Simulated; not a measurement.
## Be4P2O (built on the sites of a database entry of Ca4Sb2O), mode at Γ of 338.0i cm⁻¹, pattern of space group no. 44: energy from the parent against largest atomic shift, fitted and tested on a withheld row

System: Be4P2O (built on the sites of a database entry of Ca4Sb2O), mode at Γ of 338.0i cm⁻¹, pattern of space group no. 44, 4 Be, 2 P and 1 O in the cell. Cell as run: a = 6.030, b = 6.030, c = 6.030 Å, angles 145.4, 145.4, 49.7°, 7 atoms. From the study “What Be4P2O (built on the sites of a database entry of Ca4Sb2O) distorts into”.

Method: DFT PBEsol, scalar-relativistic, plane waves, PAW. Settings shared by all rows: cutoff 420 eV, Methfessel-Paxton occupations, smearing width 0.2 eV. Each path keeps the symmetry of its pattern, so a lower phase may lie along a pattern not tried. The starting cell was built on a prototype and not taken from a measurement, so the phase need not exist.

Results; the value marked ? is withheld:

```tsv
largest atomic shift (Å)	energy from the parent (meV/atom)
0	0.00
0.04	-1.06
0.08	?
0.14	-12.08
0.22	-26.49
0.32	-44.33
0.45	-52.20
0.6	-17.66
```

Fit the rows given and predict the energy from the parent at largest atomic shift = 0.08 Å.

**Law.** Measured from the parent, where it is zero, the energy is expanded in even powers of the amplitude, as for a mode whose two signs are alike. In symbols, E = c2 u² + c4 u⁴ + c6 u⁶, with energy from the parent in meV/atom.

**Fit.** Least squares on 6 rows gives c2 = -652.08, c4 = 2300.48 and c6 = -1737.39.

```tsv
largest atomic shift (Å)	computed	fit	computed − fit
0.04	-1.06	-1.037	-0.023
0.14	-12.08	-11.910	-0.170
0.22	-26.49	-26.369	-0.121
0.32	-44.33	-44.516	0.186
0.45	-52.20	-52.139	-0.061
0.6	-17.66	-17.666	0.006
```

The quadratic term is negative, so the parent is unstable along this mode; the fit's minimum lies at u = 0.421 Å, 53 meV/atom down.

**Prediction.** At largest atomic shift = 0.08 Å the law predicts -4.080 meV/atom. The computed value is -4.16 meV/atom, 0.080 below the prediction. The row lies between fitted rows, so this is an interpolation. The miss is smaller than the rms residual of the fit, 0.117.

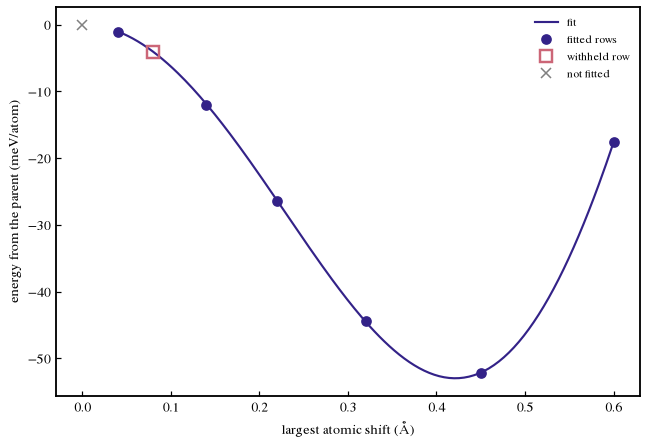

The rows, the fitted law and the withheld row.

Wall times in the study that this comes from, which may hold more runs than are used here (PBEsol, Be4P2O, 7 atoms, cutoff 420 eV), all on 8 threads of Intel Xeon Platinum 8259CL at 2.50GHz (Skylake/Cascade Lake), shared host:

| run | k-mesh | runs | wall time |
| --- | --- | --- | --- |
| SCF | 8×8×8 | 1 | 1.2 s |
| cell relaxation | 8×8×8 | 1 | 16 s |
| cell relaxation | 14×14×14 | 1 | 22 s |
| cell relaxation | 16×16×16 | 1 | 32 s |
| DFPT phonons | 16×16×16 | 1 | 4.7 min |
| SCF | 16×16×16 | 8 | 5.9 to 24 s each |

[Logs are printed without paths, hosts, clocks, repeated set-up lines and the standing remarks that a program may print on its own settings, such as how far it seeks lower states.]

[Hosts, paths, dates, database ids (printed as entryN), source tags and the programs' standing remarks are cut or masked in the printed files.]
